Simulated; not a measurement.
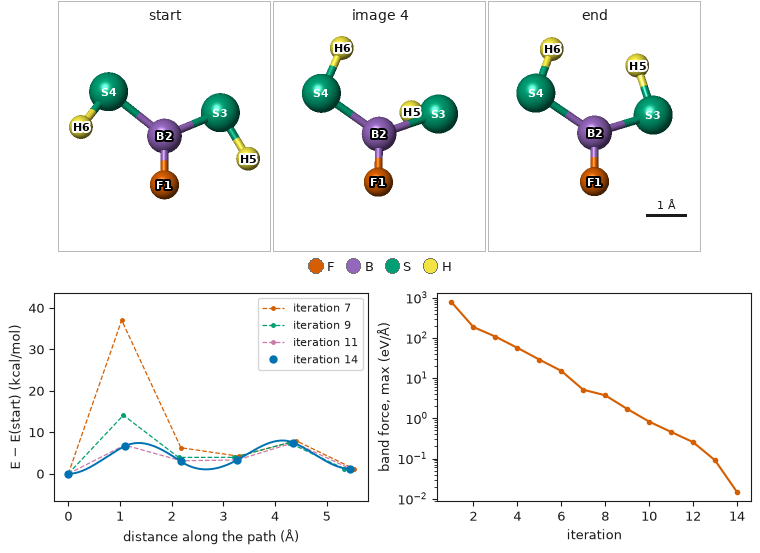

NEB run on BH2S2F. Images are numbered from 0 (start) to 5 (end). The plot follows the band through its iterations. A ball-and-stick model, seen at a tilt.

The calculation used RKS PBE-D4/def2-SVP. Settings: 4 movable images; no climbing image; force threshold 0.05 eV/Å; iteration limit 60; starting path through a guess of the saddle point.

Q: Judge this run.

A: The run is converged, with reservations. The band converged in 14 iterations. The largest component of the band force went from 780 to 0.015 eV/Å. No image climbed, so unless symmetry puts the highest image on the saddle point, the true maximum along this path can be higher. The first iteration put the highest image at 3766.2 kcal/mol. The highest point, image 4, lies 7.5 kcal/mol above the start and 6.3 kcal/mol above the end; the end is at +1.2 kcal/mol relative to the start. The profile has 2 maxima (images 1, 4) with a dip at image 2 (+3.0 kcal/mol), so the process runs in steps.

Timing: the PBE-D4/def2-SVP path search behind this (6 atoms in its input) took 95 s on one thread (processor not recorded). Launch command: `dft run input.yaml --threads 1 --pin off --max-ram 2048MiB --backend cpu --events-out ev --progress --plain --runs-dir out`. The program was a development build.
